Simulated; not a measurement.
C₂H₁₀BNSi

Input

```
crystal:
  periodic: [false, false, false]
  atoms:
    - {symbol: C, position_ang: [-1.729840, 1.413667, 1.430068]}
    - {symbol: N, position_ang: [-0.783425, 0.680155, 0.618484]}
    - {symbol: B, position_ang: [-0.307108, -0.601276, 0.842846]}
    - {symbol: Si, position_ang: [1.015324, -1.432534, -0.430095]}
    - {symbol: C, position_ang: [1.472930, -0.284792, -1.854042]}
    - {symbol: H, position_ang: [-2.023301, 0.794455, 2.276947]}
    - {symbol: H, position_ang: [-1.292611, 2.340866, 1.812935]}
    - {symbol: H, position_ang: [-2.628146, 1.671368, 0.860734]}
    - {symbol: H, position_ang: [-0.463362, 1.196346, -0.187914]}
    - {symbol: H, position_ang: [-0.717467, -1.173962, 1.816486]}
    - {symbol: H, position_ang: [2.264647, -1.816857, 0.295004]}
    - {symbol: H, position_ang: [0.463134, -2.700839, -0.996593]}
    - {symbol: H, position_ang: [1.926969, 0.638555, -1.483827]}
    - {symbol: H, position_ang: [2.189626, -0.757627, -2.528874]}
    - {symbol: H, position_ang: [0.590830, -0.018326, -2.442859]}
basis:
  gaussian: {orbitals: def2-TZVPP}
hamiltonian: {xc: pbe0, dispersion: d4}
output: {orbitals: {seedname: orbitals}}
```

Run with:

```sh
dft run in.yaml --threads 4 --pin off --events-out ev --progress --plain --max-ram 10444MiB
```

Geometry: PBE0-D4/def2-TZVP.

Theory: RKS PBE0-D4/def2-TZVPP.

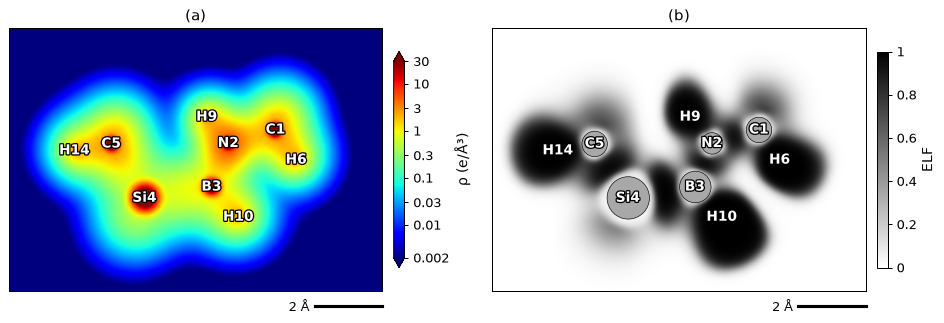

Figure 1. (a) total electron density; (b) ELF on the plane of atoms B3, Si4 and C5. Grey discs cover the atomic cores in the ELF map.

> Read the bonding off the picture.

Atoms in the plane: C, N, B, Si and H.
B–N (1.39 Å): ρ is about 2 e/Å³ halfway; the ELF peaks at about 0.95 between the atoms; a polar covalent bond.
C–N (1.45 Å): ρ at the midpoint is about 2 e/Å³; the ELF peaks at about 0.95 between the atoms; a shared electron pair.
C–Si (1.89 Å): ρ is about 0.93 e/Å³ halfway; the ELF peaks at about 0.95 between the atoms: localised, covalent bonding.
Si–B (2.01 Å): the density is about 0.81 e/Å³ at the midpoint; the ELF peaks at about 1 between the atoms, as expected for a covalent bond.
N–H (1.01 Å): ρ is about 3 e/Å³ halfway; the ELF climbs to about 1 towards the hydrogen, as it does in any bond to H: an ordinary covalent bond to hydrogen.

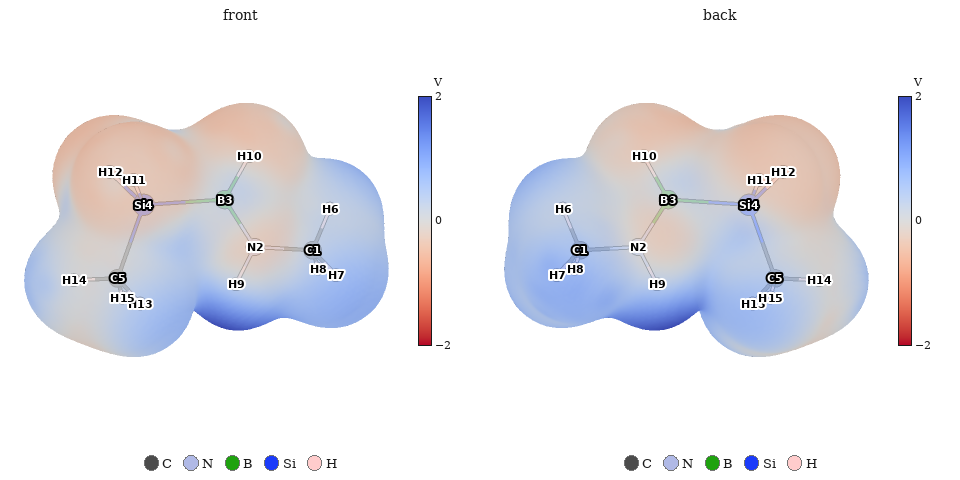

Figure 2. The molecular electrostatic potential painted on the density surface at 0.002 e/bohr³, seen from the front and from behind; red is negative and blue positive.

> Which sites attract a positive test charge, and which a negative one?

A positive charge is drawn to the negative regions and a negative charge to the positive ones. The most negative region (about −0.5 V) lies over H10, H11 and H12, the most positive (about +1.9 V) over H9.

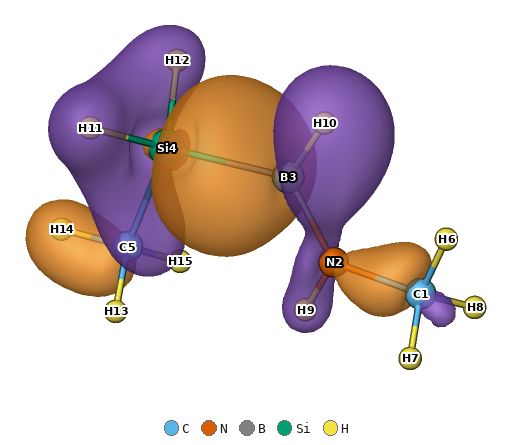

Figure 3. One frontier orbital at ±0.1 Å⁻³ᐟ² (orange and purple are the two phases), seen at a tilt.

> Which orbital is it: HOMO or LUMO?

The HOMO, at −7.51 eV. Its weight (Hirshfeld) is mainly on B3 (about 30 %), Si4 (about 30 %), H10 (about 10 %) and C5 (about 5 %).

Time and hardware: the PBE0-D4/def2-TZVPP single point behind this (15 atoms in its input) needed 2.7 s on 4 threads of Intel Xeon Platinum 8581C. The host was shared, and the program was a development build.
